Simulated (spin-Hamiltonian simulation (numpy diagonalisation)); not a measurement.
# Energy levels of V³⁺ in a magnetic field

Levels of a spin Hamiltonian for V³⁺ with the field along z. Spin S = 1; g = 1.9175, 1.9071 and 1.9043 along x, y and z; D = 156000 MHz.

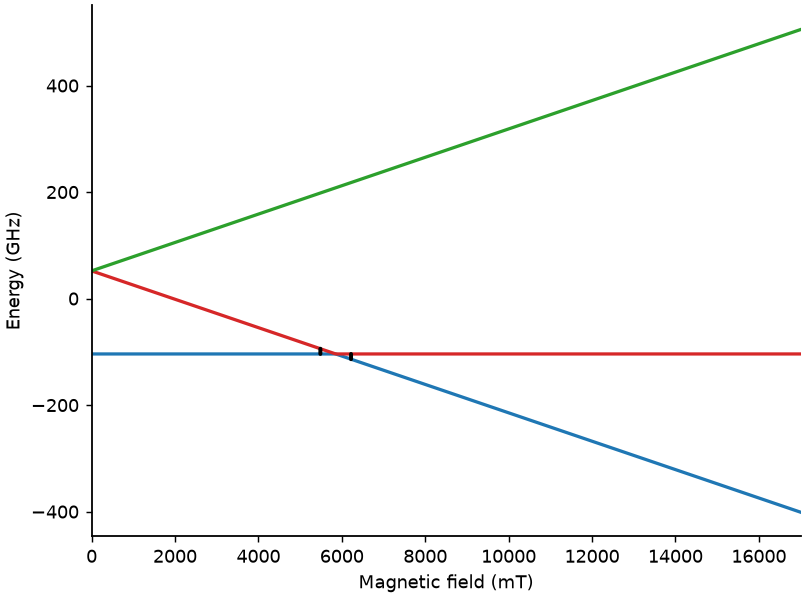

The diagram has 3 levels: 2S + 1 = 3 for the electron spin; the nucleus is left out. At zero field they fall into two groups, 156000 MHz apart. The splitting is the zero-field splitting of the electron spin. Short strokes mark the allowed transitions at 9.8 GHz: 5485.3 mT and 6220.7 mT. Levels 1 and 2, counted from below, cross at 5853 mT.

Values given without a source come from calculations.
